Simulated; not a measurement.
# Offsets and T(E) for GaN/AlN, part 5 of 5

Aim: the band alignment of GaN/AlN and what a thin layer of the second crystal passes. The lead is GaN zinc blende(111) and the layer set into it AlN zinc blende(111), on a common net of side 3.217 Å (+0.0 % and +3.4 % against typed lattice constants near PBE's). Layer spacings come from each crystal relaxed along the normal on that net, and the joins take bond lengths estimated from both crystals. The first steps treat the bulk crystals alone. A measured valence offset exists (0.60 eV, GaN higher) and is compared at the end.

PBE DFT, plane waves, PAW files (the session's first sound run).

So far. Step 10 (T(E) of the stack, stack GaN 14 / AlN 10, barrier …): At the listed wavevectors the lead's channels close after -0.00 eV and open again at +1.62 eV (grid energies). At +1.82 eV, 0.2 eV over the upper of these grid energies, the mean transmission is 0.025, and at -0.20 eV it is 0.049. In the worse lead the potential repeats within 33 meV, which the program flags as too much for a lead, so a field runs through the lead, as a polar stacking gives, or the lead is short.

### 14. Relaxation

This step: PBE DFT, plane waves, PAW files.

The stack is relaxed at a fixed cell, since the spacings at the joins were only estimated. The total length stays as laid. The atoms in the middle of the lead are held.

File input.yaml:

```yaml
crystal:
  lattice:
    - [3.217, 0.0, 0.0]
    - [-1.6085, 2.786003724, 0.0]
    - [0.0, 0.0, 30.9516998833]
  atoms:
    - { symbol: "N", position: [0.0, 0.0, 0.0] }
    - { symbol: Ga, position: [0.3333333333, 0.6666666667, 0.0211991616] }
    - { symbol: "N", position: [0.3333333333, 0.6666666667, 0.0848438888] }
    - { symbol: Ga, position: [0.6666666667, 0.3333333333, 0.1060430505] }
    - { symbol: "N", position: [0.6666666667, 0.3333333333, 0.1696877776] }
    - { symbol: Ga, position: [0.0, 0.0, 0.1908869393] }
    - { symbol: "N", position: [0.0, 0.0, 0.2545316665] }
    - { symbol: Ga, position: [0.3333333333, 0.6666666667, 0.2757308281] }
    - { symbol: "N", position: [0.3333333333, 0.6666666667, 0.3393755553] }
    - { symbol: Ga, position: [0.6666666667, 0.3333333333, 0.3605747169] }
    - { symbol: "N", position: [0.6666666667, 0.3333333333, 0.4242194441] }
    - { symbol: Ga, position: [0.0, 0.0, 0.4454186057] }
    - { symbol: "N", position: [0.0, 0.0, 0.5090633329] }
    - { symbol: Ga, position: [0.3333333333, 0.6666666667, 0.5302624946] }
    - { symbol: "N", position: [0.3333333333, 0.6666666667, 0.5931254469] }
    - { symbol: Al, position: [0.6666666667, 0.3333333333, 0.6125859092] }
    - { symbol: "N", position: [0.6666666667, 0.3333333333, 0.6743440025] }
    - { symbol: Al, position: [0.0, 0.0, 0.6938044648] }
    - { symbol: "N", position: [0.0, 0.0, 0.7555625582] }
    - { symbol: Al, position: [0.3333333333, 0.6666666667, 0.7750230204] }
    - { symbol: "N", position: [0.3333333333, 0.6666666667, 0.8367811138] }
    - { symbol: Al, position: [0.6666666667, 0.3333333333, 0.8562415761] }
    - { symbol: "N", position: [0.6666666667, 0.3333333333, 0.9179996695] }
    - { symbol: Al, position: [0.0, 0.0, 0.9374601317] }
kpoints:
  mp_grid: { grid: [12, 12, 1] }
scf:
  occupations: { method: fixed }
  max_iter: 120
hamiltonian:
  xc: pbe
relax:
  f_tol: 0.03
  max_steps: 40
  constraints: [{ sites: [2, 3, 4, 5, 6, 7, 8, 9, 10, 11] }]
output:
  forces: true
```

Started as:

```bash
> dft run input.yaml --threads 4 --pin off --max-ram 10240MiB --backend cpu --events-out ev --progress --plain --runs-dir out
```

Numbers of over 12 decimals in the logs are rounded to 6 here.

Log:

```text
[...]
Crystal: 24 atoms, lattice volume = 277.407 Å³
Basis set: ecut = 420 eV, 5527 PW (Γ), exchange–correlation on 48×48×432 points (8 copies of the dense FFT grid, shifted against one another)
Bands: 107, of which v1, the nominal top of the filled ones, is band 83 counted from 1 (82 counted from 0)
Symmetry: 6 space group operations
[...]
k-points: 19 of 144 (time reversal used)
[...]
SCF iter   1: F=—  HF=-33796.075583 eV  |F-HF|=—  |Δ(HF+E_count)|=         —  Δρ=9.19e-4  dr2=2.46e-2  ethr=1.77e-3  ⟨swp⟩=4.8  Hψ=6597  notcnv=0  defer=402
[...]
SCF iter   6: F=-33796.072602 eV  HF=-33796.072602 eV  |F-HF|=1.97e-7  |Δ(HF+E_count)|=   1.14e-6  Δρ=1.87e-5  dr2=6.72e-7  ethr=4.29e-9  ⟨swp⟩=2.0  Hψ=6399  notcnv=0
SCF 1 converged in 6 iterations: F = -33796.072602 eV  dr2 = 6.72e-7
[...]
relax step   1: F+E_penalty+E_count = -33796.07260247 eV  Δ(F+E_penalty+E_count) = +0.000e0 eV  max|allowed force component| = 5.940e-1 eV/Å  Δτ_max = 0.0000 Å  (6 SCF iters, dr2 threshold 2.25e-5 eV, accepted)
[...]
SCF iter   4: F=-33796.086911 eV  HF=-33796.086919 eV  |F-HF|=8.29e-6  |Δ(HF+E_count)|=   3.91e-5  Δρ=7.25e-5  dr2=1.61e-5  ethr=1.33e-8  ⟨swp⟩=2.8  Hψ=7026  notcnv=0
SCF 2 converged in 4 iterations: F = -33796.086911 eV  dr2 = 1.61e-5
relax step   2: F+E_penalty+E_count = -33796.08691077 eV  Δ(F+E_penalty+E_count) = -1.431e-2 eV  max|allowed force component| = 2.790e-1 eV/Å  Δτ_max = 0.0227 Å  (4 SCF iters, dr2 threshold 2.21e-5 eV, accepted)
SCF iter   1: F=—  HF=-33796.092684 eV  |F-HF|=—  |Δ(HF+E_count)|=         —  Δρ=1.38e-3  dr2=5.90e-3  ethr=3.34e-5  ⟨swp⟩=3.5  Hψ=3920  notcnv=0  defer=342
[...]
SCF iter   5: F=-33796.091610 eV  HF=-33796.091611 eV  |F-HF|=1.63e-6  |Δ(HF+E_count)|=   2.12e-7  Δρ=2.57e-5  dr2=1.48e-6  ethr=2.93e-9  ⟨swp⟩=4.1  Hψ=6654  notcnv=0
SCF 3 converged in 5 iterations: F = -33796.091610 eV  dr2 = 1.48e-6
[...]
relax step   3: F+E_penalty+E_count = -33796.09160979 eV  Δ(F+E_penalty+E_count) = -4.699e-3 eV  max|allowed force component| = 2.553e-2 eV/Å  Δτ_max = 0.0182 Å  (5 SCF iters, dr2 threshold 4.87e-6 eV, accepted)
[...]
SCF iter   4: F=-33796.091611 eV  HF=-33796.091611 eV  |F-HF|=2.48e-8  |Δ(HF+E_count)|=   6.09e-8  Δρ=4.33e-6  dr2=5.32e-8  ethr=6.02e-11  ⟨swp⟩=3.8  Hψ=5403  notcnv=0
SCF 4 converged in 4 iterations: F = -33796.091611 eV  dr2 = 5.32e-8
relax step   4: F+E_penalty+E_count = -33796.09161101 eV  Δ(F+E_penalty+E_count) = -1.222e-6 eV  max|allowed force component| = 2.583e-2 eV/Å  Δτ_max = 0.0000 Å  (4 SCF iters, accepted)
SCF converged after 4 iterations
Free energy (F): -33796.091611 eV
[...]
Internal energy: -33796.091611 eV  (E = F + TS)
E sigma→0 (E₀):  -33796.091611 eV
Fermi energy:    8.269097 eV
[...]
--- Forces (eV/Å), atoms counted from 1 ---
  atom   1  N     -0.00000000     0.00000000     0.00771995
  atom   2  Ga     0.00000000    -0.00000000     0.00209698
  atom   3  N     -0.00000000     0.00000000     0.02245904
  atom   4  Ga     0.00000000    -0.00000000    -0.02992692
  atom   5  N     -0.00000000     0.00000000     0.02378213
  atom   6  Ga     0.00000000    -0.00000000    -0.02500945
  atom   7  N     -0.00000000     0.00000000     0.02561442
  atom   8  Ga     0.00000000    -0.00000000    -0.02583500
  atom   9  N     -0.00000000     0.00000000     0.02609302
  atom  10  Ga     0.00000000    -0.00000000    -0.02612733
  atom  11  N     -0.00000000     0.00000000     0.02806188
  atom  12  Ga     0.00000000    -0.00000000    -0.02237943
  atom  13  N     -0.00000000     0.00000000    -0.00266782
  atom  14  Ga     0.00000000    -0.00000000     0.00668457
  atom  15  N     -0.00000000     0.00000000     0.01431688
  atom  16  Al     0.00000000    -0.00000000    -0.00683631
  atom  17  N     -0.00000000     0.00000000    -0.00175656
  atom  18  Al     0.00000000    -0.00000000    -0.00401758
  atom  19  N     -0.00000000     0.00000000    -0.00843423
  atom  20  Al     0.00000000    -0.00000000     0.00631074
  atom  21  N     -0.00000000     0.00000000    -0.00501029
  atom  22  Al     0.00000000    -0.00000000     0.01413573
  atom  23  N     -0.00000000     0.00000000     0.00649615
  atom  24  Al     0.00000000    -0.00000000    -0.02583210
  max |Σ_I F_I| component: 6.15e-5 eV/Å
--- Relaxed structure (4 steps of the walk, 4 accepted, 0 SCFs on fresh bases) ---
  F+E_penalty+E_count = -33796.09161101 eV   max|allowed force component| = 2.583e-2 eV/Å
  atoms:
    - { symbol: N, position: [-3.015041587110438e-19, 0, -0.00028226] }
    - { symbol: Ga, position: [0.333333, 0.666667, 0.021241] }
    - { symbol: N, position: [0.333333, 0.666667, 0.084844] }
    - { symbol: Ga, position: [0.666667, 0.333333, 0.106043] }
    - { symbol: N, position: [0.666667, 0.333333, 0.169688] }
    - { symbol: Ga, position: [0.0, 0.0, 0.190887] }
    - { symbol: N, position: [0.0, 0.0, 0.254532] }
    - { symbol: Ga, position: [0.333333, 0.666667, 0.2757308281] }
    - { symbol: N, position: [0.333333, 0.666667, 0.339376] }
    - { symbol: Ga, position: [0.666667, 0.333333, 0.360575] }
    - { symbol: N, position: [0.666667, 0.333333, 0.424219] }
    - { symbol: Ga, position: [0.0, 0.0, 0.445419] }
    - { symbol: N, position: [0, 0, 0.509068] }
    - { symbol: Ga, position: [0.333333, 0.666667, 0.530382] }
    - { symbol: N, position: [0.333333, 0.666667, 0.594449] }
    - { symbol: Al, position: [0.666667, 0.333333, 0.613486] }
    - { symbol: N, position: [0.666667, 0.333333, 0.675224] }
    - { symbol: Al, position: [1.0445622945303712e-18, 0.0, 0.694782] }
    - { symbol: N, position: [9.799258171025619e-19, 0, 0.756480] }
    - { symbol: Al, position: [0.333333, 0.666667, 0.776011] }
    - { symbol: N, position: [0.333333, 0.666667, 0.837700] }
    - { symbol: Al, position: [0.666667, 0.333333, 0.857241] }
    - { symbol: N, position: [0.666667, 0.333333, 0.918957] }
    - { symbol: Al, position: [9.680448472983216e-19, 0, 0.938366] }
```

It took 23 s on 4 threads of Intel Xeon Platinum 8488C (Sapphire Rapids), shared host; peak memory 1.1 GiB.

Step by step:

```
step  energy less that of the first step (eV)  largest force component (eV/Å)
   1                                   0.0000                          0.5940
   2                                  -0.0143                          0.2790
   3                                  -0.0190                          0.0255
   4                                  -0.0190                          0.0258
```

The run keeps the 6 symmetry operations that it works with, so distortions that break them were not tested.

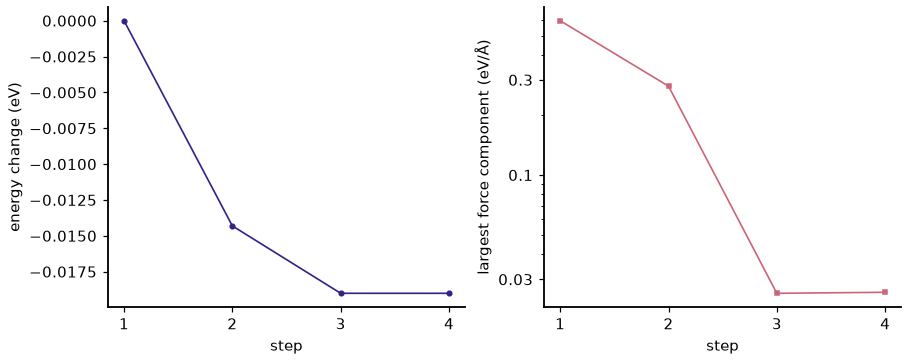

Energy and largest force along the relaxation.

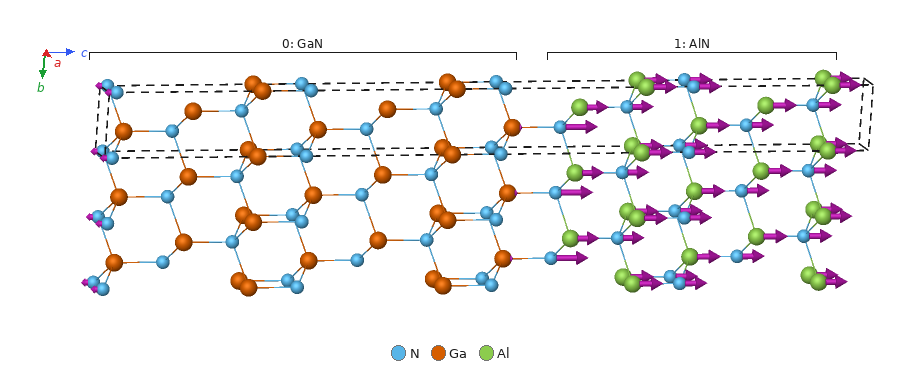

Displacements in the relaxation, exaggerated; the longest in the cell stands for 0.04 Å. Bonds to atoms that aren't drawn are left out. 1×3×1 cells are drawn. Some periodic images of atoms are drawn too.

The atoms that moved most (Å):

```
atom     dx     dy     dz  length
 N15  0.000  0.000  0.041   0.041
Al22  0.000  0.000  0.031   0.031
Al20  0.000  0.000  0.031   0.031
Al18  0.000  0.000  0.030   0.030
 N23  0.000  0.000  0.030   0.030
 N21  0.000  0.000  0.028   0.028
 N19  0.000  0.000  0.028   0.028
Al24  0.000  0.000  0.028   0.028
```

Final coordinates:

```xyz
24
Lattice="3.2170 0.0000 0.0000 -1.6085 2.7860 0.0000 0.0000 0.0000 30.9517" Properties=species:S:1:pos:R:3 pbc="T T T"
N     0.0000    0.0000   -0.0087
Ga    0.0000    1.8573    0.6574
N     0.0000    1.8573    2.6261
Ga    1.6085    0.9287    3.2822
N     1.6085    0.9287    5.2521
Ga    0.0000    0.0000    5.9083
N     0.0000    0.0000    7.8782
Ga    0.0000    1.8573    8.5343
N     0.0000    1.8573   10.5043
Ga    1.6085    0.9287   11.1604
N     1.6085    0.9287   13.1303
Ga    0.0000    0.0000   13.7865
N     0.0000    0.0000   15.7565
Ga    0.0000    1.8573   16.4162
N     0.0000    1.8573   18.3992
Al    1.6085    0.9287   18.9884
N     1.6085    0.9287   20.8993
Al    0.0000    0.0000   21.5047
N     0.0000    0.0000   23.4143
Al    0.0000    1.8573   24.0188
N     0.0000    1.8573   25.9282
Al    1.6085    0.9287   26.5331
N     1.6085    0.9287   28.4433
Al    0.0000    0.0000   29.0440
```

This step gave:

```yaml
free_energy: -33796.0916 eV
fermi_energy: 8.269 eV
```

The largest force component on a free atom ends at 0.026 eV/Å.

### 15. T(E) with relaxed joins, stack GaN 14 / AlN 10, barrier thickness 12.59 Å

This step: PBE DFT, plane waves, PAW files; ballistic transmission by layer matching, the first crystal as both leads.

T(E) again on the relaxed positions.

File input.yaml:

```yaml
crystal:
  lattice:
    - [3.217, 0.0, 0.0]
    - [-1.6085, 2.786003724, 0.0]
    - [0.0, 0.0, 30.9516998833]
  atoms:
    - { symbol: "N", position: [0.0, 0.0, -0.0002822602] }
    - { symbol: Ga, position: [0.3333333333, 0.6666666667, 0.0212408171] }
    - { symbol: "N", position: [0.3333333333, 0.6666666667, 0.0848438888] }
    - { symbol: Ga, position: [0.6666666667, 0.3333333333, 0.1060430505] }
    - { symbol: "N", position: [0.6666666667, 0.3333333333, 0.1696877776] }
    - { symbol: Ga, position: [0.0, 0.0, 0.1908869393] }
    - { symbol: "N", position: [0.0, 0.0, 0.2545316665] }
    - { symbol: Ga, position: [0.3333333333, 0.6666666667, 0.2757308281] }
    - { symbol: "N", position: [0.3333333333, 0.6666666667, 0.3393755553] }
    - { symbol: Ga, position: [0.6666666667, 0.3333333333, 0.3605747169] }
    - { symbol: "N", position: [0.6666666667, 0.3333333333, 0.4242194441] }
    - { symbol: Ga, position: [0.0, 0.0, 0.4454186057] }
    - { symbol: "N", position: [0.0, 0.0, 0.509067691] }
    - { symbol: Ga, position: [0.3333333333, 0.6666666667, 0.5303818509] }
    - { symbol: "N", position: [0.3333333333, 0.6666666667, 0.5944486781] }
    - { symbol: Al, position: [0.6666666667, 0.3333333333, 0.6134859294] }
    - { symbol: "N", position: [0.6666666667, 0.3333333333, 0.6752243315] }
    - { symbol: Al, position: [0.0, 0.0, 0.6947823563] }
    - { symbol: "N", position: [0.0, 0.0, 0.7564799387] }
    - { symbol: Al, position: [0.3333333333, 0.6666666667, 0.7760105818] }
    - { symbol: "N", position: [0.3333333333, 0.6666666667, 0.8377000638] }
    - { symbol: Al, position: [0.6666666667, 0.3333333333, 0.857241417] }
    - { symbol: "N", position: [0.6666666667, 0.3333333333, 0.9189572142] }
    - { symbol: Al, position: [0.0, 0.0, 0.9383663896] }
kpoints:
  mp_grid: { grid: [12, 12, 1] }
scf:
  occupations: { method: fixed }
  max_iter: 120
hamiltonian:
  xc: pbe
output:
  eigenvalues: true
  dos: null
  transmission:
    leads: [[6, 8]]
    kpoints: [[0.0, 0.0]]
    e_range: [-1.5, 3.5]
    de: 0.06
  write_potential: true
  write_density: true
  volumetric_format: npy
checkpoint:
  write: relaxed.run
  compress: false
  write_wavefunctions: false
```

Log:

```text
[...]
Crystal: 24 atoms, lattice volume = 277.407 Å³
Basis set: ecut = 420 eV, 5527 PW (Γ)
Bands: 107, of which v1, the nominal top of the filled ones, is band 83 counted from 1 (82 counted from 0)
Symmetry: 6 space group operations
[...]
k-points: 19 of 144 (time reversal used)
[...]
SCF iter   1: F=—  HF=-33796.092325 eV  |F-HF|=—  |Δ(HF+E_count)|=         —  Δρ=8.95e-4  dr2=1.23e-2  ethr=1.77e-3  ⟨swp⟩=4.8  Hψ=6688  notcnv=0  defer=399
[...]
SCF iter   7: F=-33796.091445 eV  HF=-33796.091445 eV  |F-HF|=3.94e-8  |Δ(HF+E_count)|=   3.68e-7  Δρ=5.72e-6  dr2=8.22e-8  ethr=6.02e-11  ⟨swp⟩=16.3  Hψ=11134  notcnv=0
SCF 1 converged in 7 iterations: F = -33796.091445 eV  dr2 = 8.22e-8
[...]
transmission: 8 of 44 steps passed
transmission: 12 of 44 steps passed
[...]
transmission: 44 of 44 steps passed
SCF converged after 7 iterations
Free energy (F): -33796.091445 eV
[...]
Internal energy: -33796.091445 eV  (E = F + TS)
E sigma→0 (E₀):  -33796.091445 eV
Fermi energy:    8.269131 eV
[...]
--- Band table (eV; the first three rows and the last of 19) ---
  k-point 0: bands = [... 79 lower, 8.1446, 8.1446, 8.2691, 8.2691, 10.0832, 10.7216, 11.1143, 11.7996, ... 20 higher]
  k-point 1: bands = [... 79 lower, 7.9181, 8.0778, 8.1073, 8.2088, 10.6371, 11.1241, 11.5119, 12.1148, ... 20 higher]
  k-point 2: bands = [... 79 lower, 7.7050, 7.8902, 7.9533, 8.0348, 11.5197, 11.8628, 12.2651, 12.7388, ... 20 higher]
  k-point 18: bands = [... 79 lower, 6.3859, 6.5800, 6.6080, 6.6336, 13.5823, 13.5924, 13.6604, 13.7937, ... 20 higher]
--- Transmission ---
  basis      : 85 plane waves across, 44 finite elements along
  points     : 1, as listed
[...]
channels       : 0.000000e0 a spin
[...]
slowest decay  : 0.1143 /Å at (0.0000, 0.0000)
  junction   : crystal 0 to crystal 0, 9.19 to 37.52 Å
    transmission   : 0.000000e0 a spin
[...]
```

Elapsed: 14 s, on 4 threads; peak memory 1.2 GiB; 55 s of CPU time.

Numbers from this step:

```
free energy                      : -33796.0914 eV
gap on the k-mesh                : 1.814 eV
potential step in the lower lead : 27.8 meV
```

One spin. Transmission, mean over the listed wavevectors against energy, zero at the highest filled level on the SCF mesh:

```
energy (eV)  transmission, mean over the listed wavevectors
    -1.5000                                           0.943
    -1.3200                                           0.998
    -1.2600                                           0.998
    -1.0200                                           0.831
    -0.7800                                           0.523
    -0.4800                                           0.243
    -0.2400                                           0.120
     0.0000                                          0.0183
     0.2400                                               0
     0.4800                                               0
     0.7200                                               0
     1.0200                                               0
     1.2600                                               0
     1.5000                                               0
     1.7400                                          0.0102
     1.9800                                          0.0237
     2.2200                                          0.0447
     2.5200                                           0.103
     2.7600                                           0.220
     3.0000                                           0.477
     3.2400                                           0.853
```

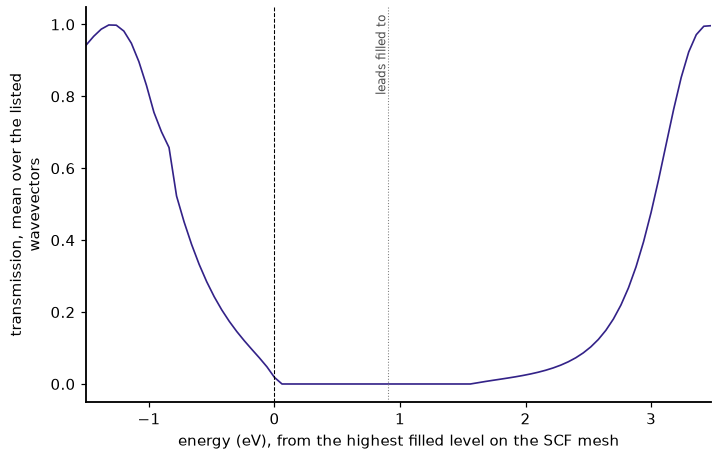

Transmission, mean over the listed wavevectors, plotted against energy.

At the listed wavevectors the lead's channels close after -0.00 eV and open again at +1.62 eV (grid energies). At +1.82 eV, 0.2 eV over the upper of these grid energies, the mean transmission is 0.014, and at -0.20 eV it is 0.10. In the worse lead the potential repeats within 28 meV, which the program flags as too much for a lead, so a field runs through the lead, as a polar stacking gives, or the lead is short.

### 16. Band offsets on the relaxed joins

This step: Band offsets by the line-up of averaged potentials, PBE DFT, plane waves, PAW files.

The spacings at the joins set the interface dipole, so the alignment is repeated on the relaxed stack.

File align.yaml:

```yaml
offset:
  left: { bulk: { run: GaN.run }, window: [5.897, 11.149], period: 2.6261 }
  right: { bulk: { run: AlN.run }, window: [21.928, 26.125], period: 2.5139 }
  interface: { run: relaxed.run, axis: 3 }
```

Started as:

```bash
> dft align-bands align.yaml -- --threads 4 --pin off
```

Log:

```text
valence offset -0.534 eV, conduction offset +0.976 eV (right less left)
[...]
line-up +0.2960 eV
[...]
```

Wall time 0.08 s (4 threads).

This step gave:

* valence-band offset: -0.5338 eV
* conduction-band offset: 0.9762 eV
* line-up of the mean potentials: 0.2960 eV
* climb of the potential across the left window: -0.05487 eV
* climb of the potential across the right window: 0.05257 eV

The valence offset is -0.53 eV. The program warns that the averaged potential varies by up to 0.055 eV inside a window, over its limit of 0.03 eV, so these middles are not quite bulk-like. The climbs have opposite signs, a built-in field, so the offset depends on where the windows lie. By hand: the valence edge lies +4.101 eV from the mean potential in the first crystal and +3.271 eV in the second, and the means differ by +0.296 eV across the join, so the offset is (+3.271) − (+4.101) + (+0.296) = -0.534 eV.

### 17. Outcome

```
valence-band offset (barrier less lead)    : -0.749 eV
conduction-band offset (barrier less lead) : 0.760 eV
valence-band offset, relaxed joins         : -0.534 eV
conduction-band offset, relaxed joins      : 0.976 eV
```

**Reading.** On joins as laid the valence offset is -0.75 eV and the conduction offset +0.76 eV. The second crystal's gap straddles the lead's (type I), so it is a barrier for electrons and for holes. The averaged potential climbs by up to 0.086 eV across a window, a built-in field, so the offset depends on where it is read. Relaxing the joins moves the cell's gap from 1.79 to 1.81 eV. The offsets join the lowest edges, whatever their valley, so carriers of one wavevector can meet a higher barrier. On relaxed joins the offsets are -0.53 and +0.98 eV, of the same type. Experiment puts the valence edge of GaN 0.60 ± 0.24 eV above that of AlN (photoemission on the polar wurtzite face, quoted from earlier work; Band offsets of non-polar A-plane GaN/AlN and AlN/GaN heterostructures measured by X-ray photoemission spectroscopy, 2014). This run gives +0.53 eV, within 0.1 eV of it. Strain and layer thickness needn't match the sample's. A semilocal functional narrows gaps, and that error enters the offsets. The transmission is the mean over the listed wavevectors alone, without spin-orbit coupling.

[Logs are printed without paths, hosts, clocks, repeated set-up lines and the standing remarks that a program may print on its own settings, such as how far it seeks lower states.]

[Hosts, paths, dates, database ids (printed as entryN), source tags and the programs' standing remarks are cut or masked in the printed files.]
